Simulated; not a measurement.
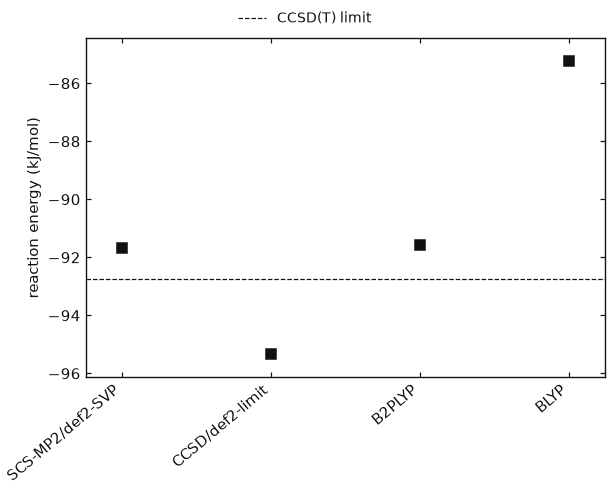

Electronic reaction energy of C₂H₆ClInO (C[CH2][In]([OH])[Cl]) + HCl (Cl) → C₂H₅Cl₂In (C[CH2][In]([Cl])[Cl]) + H₂O (O) (SMILES in brackets) at several levels (functionals in def2-TZVPP unless a basis is named), isolated molecules at PBE0-D4 triple-zeta geometries, minima by their frequencies, no zero-point or thermal terms. The line is frozen-core CCSD(T) at the basis limit (MP2 extrapolated from triple and quadruple zeta, plus CCSD(T) less MP2 in a smaller set). B2PLYP holds a correlation term that converges slowly with the basis, so part of the distance to the limit is basis error. No dispersion term is added to B2PLYP. The distance of SCS-MP2/def2-SVP to the limit includes basis error. Core potentials past Kr.

### What range do the values span, the line included?

From −95.3 kJ/mol (CCSD/def2-limit) to −85.2 kJ/mol (BLYP).

### Give the values.

```csv
level,kJ/mol,less CCSD(T) limit
SCS-MP2/def2-SVP,−91.7,1.1
CCSD/def2-limit,−95.3,−2.6
B2PLYP,−91.6,1.2
BLYP,−85.2,7.5
CCSD(T) limit,−92.7,0.0
```

Note: outer-core shells are correlated without core-valence functions, which makes the correlated values less sure; spin-orbit coupling is left out, and with In it can shift these values; one conformer of each flexible molecule.
